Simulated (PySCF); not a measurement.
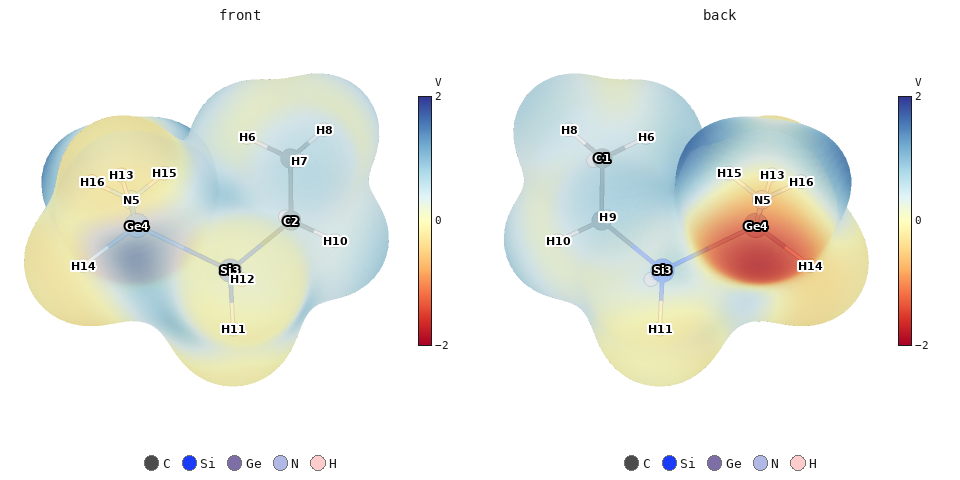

*C2H11GeNSi. The molecular electrostatic potential painted on the density surface at 0.002 e/bohr³, seen from the front and from behind; the colour scale runs from red (negative) to blue (positive).*

Geometry: GFN2-xTB.

Theory: PySCF, wB97X-D/def2-SVPD, SCF density, gas phase.

```xyz
16

C    -1.9153    0.6042    0.0014
C    -1.3945   -0.3355    1.0826
Si   -0.0040   -1.4703    0.4373
Ge    1.7399   -0.1710   -0.4318
N     2.1454    1.1501    0.7631
H    -1.1037    1.2089   -0.4056
H    -2.3567    0.0390   -0.8169
H    -2.6744    1.2784    0.3961
H    -1.0219    0.2552    1.9224
H    -2.2202   -0.9349    1.4678
H     0.4598   -2.3258    1.5349
H    -0.5567   -2.3422   -0.6079
H     1.5120    0.4192   -1.8306
H     3.0795   -0.8538   -0.5941
H     1.3810    1.7340    1.0716
H     2.9223    1.7535    0.5332
```

Which sites attract a positive test charge, and which a negative one?

A positive charge is drawn to the negative regions and a negative charge to the positive ones. The most negative region (about −1.6 V) lies over N5, the most positive (about +1.5 V) over H15 and H16. N5 is a likely acceptor of a hydrogen bond.

Timing: the TDDFT wB97X-D/def2-SVPD run behind this (16 atoms in its input) took 36 s of wall time on one thread of AMD EPYC 9R45, with a peak memory of 0.91 GiB. The host was shared with other jobs.
